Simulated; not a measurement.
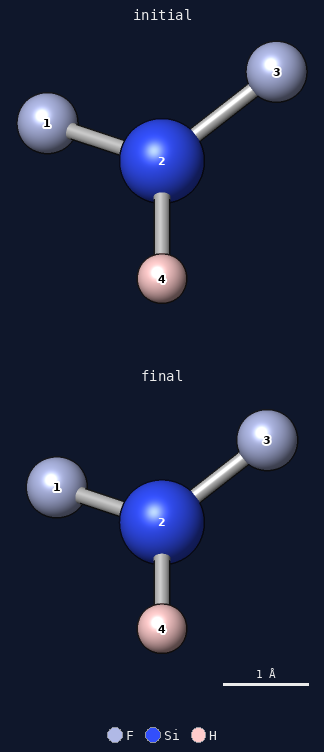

The structure of SiHF2 (charge +1) before (top) and after (bottom) a relaxation, at one scale.

A ball-and-stick model, seen at a tilt.

Method: RKS PBE-D4/def2-SVP.

Input file:
```yaml
crystal:
  periodic: [false, false, false]
  atoms:
    - {symbol: F, position_ang: [1.406769, 0.319402, -0.883657]}
    - {symbol: Si, position_ang: [-0.003412, -0.028678, 0.016011]}
    - {symbol: F, position_ang: [-1.230860, 1.159076, 0.058244]}
    - {symbol: H, position_ang: [-0.172498, -1.449799, 0.809402]}
basis:
  gaussian: {orbitals: def2-SVP}
total_charge: 1
hamiltonian: {xc: pbe, dispersion: d4}
relax: {f_tol: 0.03, max_steps: 250}
```

Command:
```bash
dft run in.yaml --threads 2 --pin off --events-out ev --progress --plain --max-ram 4352MiB
```

### What changed between the two?

The largest move after the best rigid fit is that of H4, 0.15 Å. Largest moves by element: H 0.15 Å, F 0.14 Å, Si 0.01 Å. Among the contacts that change: Si2–H4 1.636 → 1.479 Å, F1–Si2 1.709 → 1.572 Å. After 5 geometry steps the energy has fallen by 18.3 kcal/mol. Largest force component: 3.3 eV/Å at the start, 0.011 eV/Å at the end.

The run behind this (4 atoms in its input) took 3.4 s of wall time on 2 threads of Arm Neoverse V1. The host was shared with other jobs. The program was a development build.
